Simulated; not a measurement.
# A ladder of methods for PH2F (SMILES FP)

The species is PH2F (4 atoms), meant as a singlet with charge 0. As SMILES, `FP`. The shape is that of a GFN2-xTB optimisation.

```xyz
4

F     1.1605    0.6688   -0.2227
P    -0.0720   -0.3691   -0.4797
H    -1.0539    0.5743   -0.1296
H    -0.0346   -0.8740    0.8319
```

Quantity: the energy change with the P2–H3 bond stretched from 1.406 to 2.812 Å, in eV. The values are calculated.

```csv
level,kind,program,value (eV),CPU time (all runs)
HF/STO-3G (restricted),Hartree–Fock,unnamed code,7.40,0.12 s
SVWN5/STO-3G (restricted),LDA,unnamed code,4.60,0.88 s
BLYP/STO-3G (restricted),GGA,unnamed code,4.18,1.3 s
r2SCAN/STO-3G (restricted),meta-GGA,unnamed code,4.76,3.4 s
BHLYP/STO-3G (restricted),global hybrid,unnamed code,6.01,1.2 s
PBE0/STO-3G (restricted),global hybrid,unnamed code,5.28,1.3 s
CAM-B3LYP/STO-3G (restricted),range-separated hybrid,unnamed code,5.60,1.4 s
wB97M-V/STO-3G (restricted),range-separated hybrid,unnamed code,5.71,20 s
MP2/STO-3G (restricted),perturbation theory,unnamed code,5.15,0.15 s
CCSDTQ/STO-3G (restricted),coupled cluster or CI,unnamed code,3.64,4.1 s
```

The first shape isn't each level's own minimum. The values span 3.64 to 7.40 eV. All rows use very small basis sets, so none should be taken for the real molecule's value. Times are those of the runs behind each value, whatever else they computed, on shared processors: orders of magnitude only.

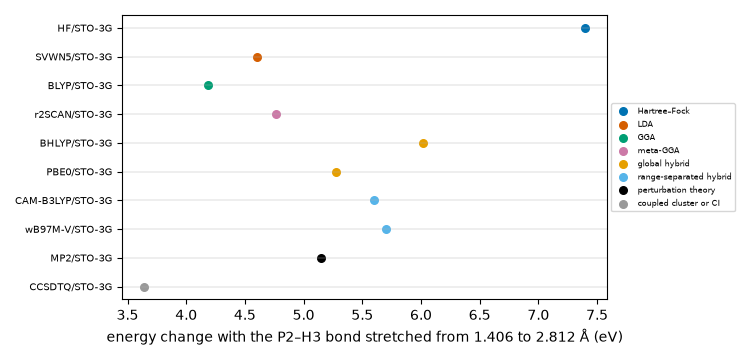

The values of the table, level by level.
